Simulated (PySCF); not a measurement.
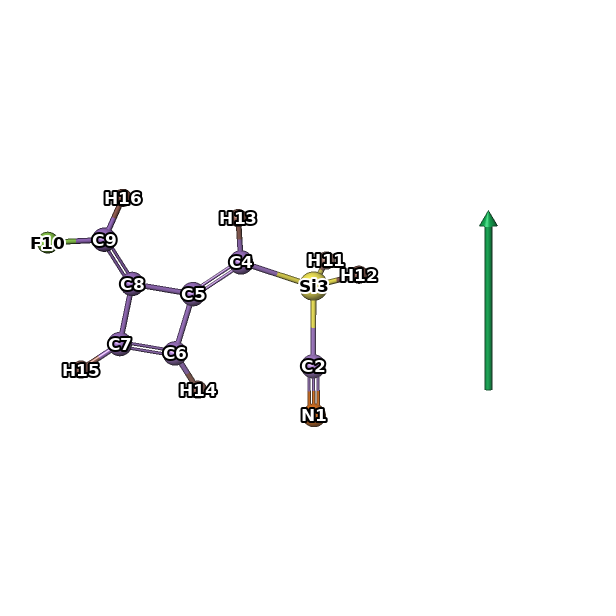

The arrow beside the molecule shows the direction of the dipole moment, from the negative to the positive end (its length means nothing). Computed geometry: GFN2-xTB optimisation. No frequency run is at hand to confirm it as a minimum. Method: PBE0/pcSseg-1, gas phase (PySCF 2.14.0).

Estimate the dipole moment.

Answer. 2.99 D; it points from the side of N1 to the side of H16 (the outermost atoms at the two ends).

The geometry is semi-empirical. Around Si such bond lengths and angles can be off by a tenth of an ångström or more and by several degrees, and values that hang on the shape move with them.

Run time: the PBE0/pcSseg-1 NMR shielding run behind this (16 atoms in its input) took 71 s on one thread of Arm Neoverse N1, with a peak memory of 0.92 GiB. The host was shared with other jobs, which can slow a run.
